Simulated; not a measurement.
System: AlIn₂As₃, space group P3m1 (No. 156) (cell built by us, not taken from a database).

The given structure:
```
CELL_PARAMETERS angstrom
4.26314 0.00000 0.00000
-2.13157 3.69199 0.00000
0.00000 0.00000 10.46381
ATOMIC_POSITIONS crystal
Al 0.00000 0.00000 0.00016
In 0.33333 0.66667 0.67236
In 0.66667 0.33333 0.32622
As 0.00000 0.00000 0.76371
As 0.33333 0.66667 0.41786
As 0.66667 0.33333 0.06969
```

Calculation: elastic stress-strain coefficients at zero temperature from small strains of the given cell, Voigt order xx yy zz yz xz xy, Cartesian axes of the cell vectors; plane waves with PAW datasets, Γ-centred k mesh. Level: PBE, no spin polarisation.

```csv
setting,value
wave cutoff,420 eV
k mesh,12×12×4
occupations,Fermi–Dirac
smearing width,0.15 eV
ions,relaxed
strain amplitude,0.005
```

What does the calculation give for the Young's modulus as a function of direction in the xy, xz and yz planes?

Over all directions E runs from 52 to 93 GPa, a ratio of 1.79. E is 76 GPa along x, 76 GPa along y and 93 GPa along z, and 77 GPa along the body diagonal x + y + z. The Hill averages are K = 53 GPa and G = 29 GPa, Poisson's ratio 0.27; K/G = 1.85.

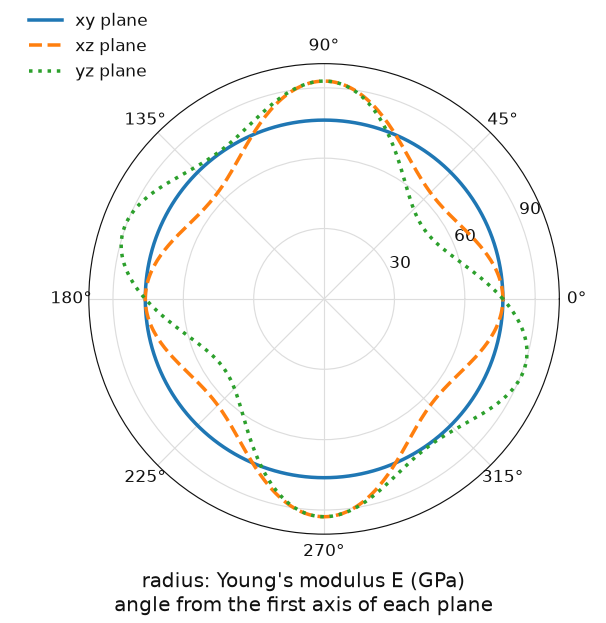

Note: metal sensitive to the k mesh.

Cost: the PBE elastic-constant run behind this (6 atoms in its input) needed 50 min of wall time on 4 threads of Arm Neoverse N1, with a peak memory of 1.9 GiB. Command: `dft run input.yaml --threads 4 --pin off --max-ram 8192MiB --backend cpu --events-out ev --progress --plain --runs-dir out`. The host was shared with other jobs. The program was a development build.
